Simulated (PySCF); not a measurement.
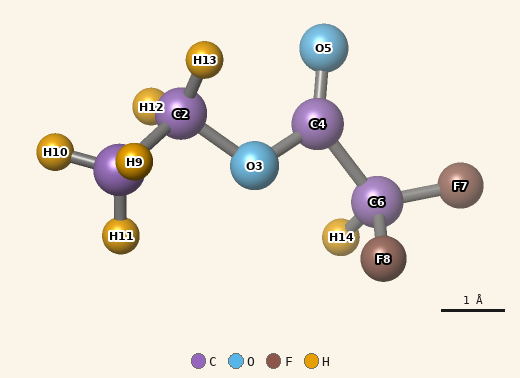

The structure (ball-and-stick view, seen at a tilt; atoms are numbered from 1 in the order of the input). Bond lengths as drawn: C–C 1.63 to 1.64 Å, C–F 1.38 Å, C–H 1.07 to 1.15 Å and C–O 1.22 to 1.45 Å.

**Run report: C₄H₆F₂O₂, NMR shielding calculation**

- system: C₄H₆F₂O₂ (ethyl difluoroacetate), SMILES CCOC(=O)C(F)F
- method: GIAO PBE/pcSseg-1 NMR shielding, non-relativistic, gas phase (PySCF 2.14.0)

The geometry comes from this level: GFN2-xTB, MD frame at 2850 fs, 800 K. Figures and captions count atoms from 1; the log counts them from 0 in places.

**Input file**
```
{"job": {"kind": "nmr", "xc": "PBE", "basis": "pcSseg-1", "pop": false}, "charge": 0, "multiplicity": 1}
C      2.614393     1.461373    -0.480045
C      1.358785     0.600526     0.120057
O      0.558002     1.583534     0.823263
C     -0.371365     1.026364     1.581482
O     -0.488310    -0.155205     1.881638
C     -1.313773     2.322913     1.869430
F     -2.184583     2.262895     2.934700
F     -0.527278     3.400657     2.222964
H      3.468179     1.575273     0.281389
H      3.008301     0.972544    -1.352121
H      2.249082     2.420098    -0.874147
H      0.786601     0.237210    -0.702602
H      1.779981    -0.045165     0.952171
H     -1.729598     2.624276     0.872227
```

The first line tells a small driver script what to run in PySCF; the rest is the geometry in Å.

Command:
```bash
OMP_NUM_THREADS=1 python <driver script> task.json out
```

**Log**
```
coarse grid: 12408 points
cycle   1  E = -505.1889636015  dE =  9.087e-01  |g| = 1.200e+00  |ddm| = 3.206e+00
cycle   2  E = -503.5495981852  dE =  1.639e+00  |g| = 3.152e+00  |ddm| = 2.937e+00
cycle   3  E = -505.3575510581  dE = -1.808e+00  |g| = 6.683e-01  |ddm| = 2.530e+00
cycle   4  E = -505.4312251447  dE = -7.367e-02  |g| = 2.911e-01  |ddm| = 5.921e-01
cycle   5  E = -505.4452866387  dE = -1.406e-02  |g| = 7.361e-02  |ddm| = 1.882e-01
cycle   6  E = -505.4464026630  dE = -1.116e-03  |g| = 2.137e-02  |ddm| = 5.999e-02
cycle   7  E = -505.4464991782  dE = -9.652e-05  |g| = 6.587e-03  |ddm| = 1.680e-02
cycle   8  E = -505.4465085525  dE = -9.374e-06  |g| = 1.390e-03  |ddm| = 5.904e-03
final grid: 122688 points
cycle   9  E = -505.5584603302  dE =  3.790e-06  |g| = 2.319e-02  |ddm| = 2.825e-02
cycle  10  E = -505.5580915796  dE =  3.688e-04  |g| = 5.080e-02  |ddm| = 4.019e-02
cycle  11  E = -505.5585448929  dE = -4.533e-04  |g| = 8.851e-03  |ddm| = 3.000e-02
cycle  12  E = -505.5585594408  dE = -1.455e-05  |g| = 1.712e-03  |ddm| = 5.719e-03
cycle  13  E = -505.5585599573  dE = -5.165e-07  |g| = 5.141e-04  |ddm| = 1.401e-03
cycle  14  E = -505.5585600154  dE = -5.804e-08  |g| = 9.309e-05  |ddm| = 4.167e-04
cycle  15  E = -505.5585600170  dE = -1.644e-09  |g| = 2.852e-05  |ddm| = 8.185e-05
cycle  16  E = -505.5585600171  dE = -1.216e-10  |g| = 1.005e-05  |ddm| = 2.070e-05
```

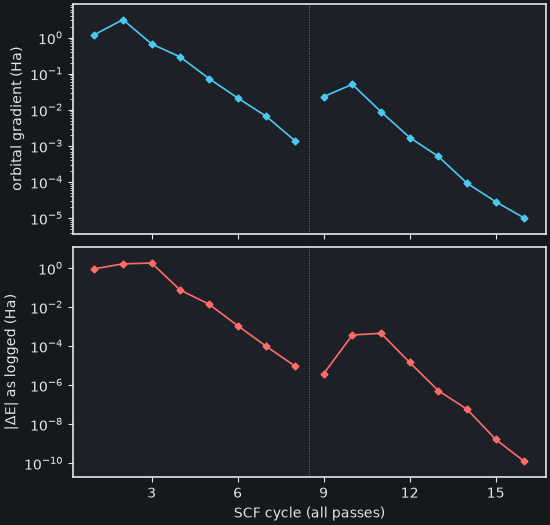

Convergence of the self-consistent field: orbital gradient and size of the energy change against the SCF cycle. The dotted line marks the change from a coarse to the final integration grid. The first 8 cycles use a coarse grid, the final grid takes over at cycle 9, and the field converges after 16 cycles in all.

```
converged SCF energy = -505.5585600171

GIAO shielding tensors (ppm)
atom      isotropic    diamagn.    paramagn.     s11        s22        s33       span
  0 C      156.173     246.111     -89.938    136.318    150.905    181.295     44.977
  1 C      107.823     245.656    -137.833     72.650     98.002    152.816     80.166
  2 O       88.147     402.765    -314.619    -89.368    176.350    177.458    266.826
  3 C        7.111     253.120    -246.009    -85.182     52.939     53.575    138.757
  4 O     -106.497     404.110    -510.607   -354.377   -256.849    291.734    646.111
  5 C       50.408     244.686    -194.278     32.292     42.317     76.615     44.322
  6 F      278.126     463.063    -184.936    169.905    327.656    336.818    166.913
  7 F      271.055     466.630    -195.575    120.268    322.866    370.031    249.763
  8 H       28.400      26.018       2.382     25.042     26.369     33.790      8.749
  9 H       30.409      29.251       1.158     27.062     27.956     36.209      9.147
 10 H       29.598      28.791       0.807     25.919     28.631     34.245      8.325
 11 H       27.566      34.256      -6.690     22.707     28.045     31.946      9.239
 12 H       24.980      30.871      -5.892     20.403     26.739     27.797      7.394
 13 H       24.513      27.229      -2.716     22.435     24.318     26.787      4.351
```

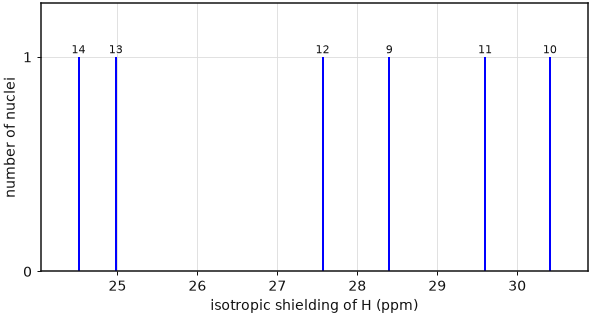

Isotropic shieldings of the hydrogen nuclei in this fixed geometry, labelled by atom number; shielding grows to the right, so chemical shift grows to the left. The least shielded is H14 (24.5 ppm), the most shielded H10 (30.4 ppm).

**Key numbers**

| quantity | value |
| --- | --- |
| outcome | converged |
| total energy | −505.558560 hartree |
| HOMO | −6.77 eV |
| LUMO | −1.83 eV |
| dipole moment | 3.64 D |
| isotropic shielding, C | 7.1 to 156.2 ppm |
| isotropic shielding, O | −106.5 to 88.1 ppm |
| isotropic shielding, F | 271.1 to 278.1 ppm |
| isotropic shielding, H | 24.5 to 30.4 ppm |
| hardware | 1 CPU thread, shared host |
| wall time | 22 s |
| peak memory | 0.61 GiB |

Hardware used: one thread of AMD EPYC 9B14. The machine was shared with other jobs.
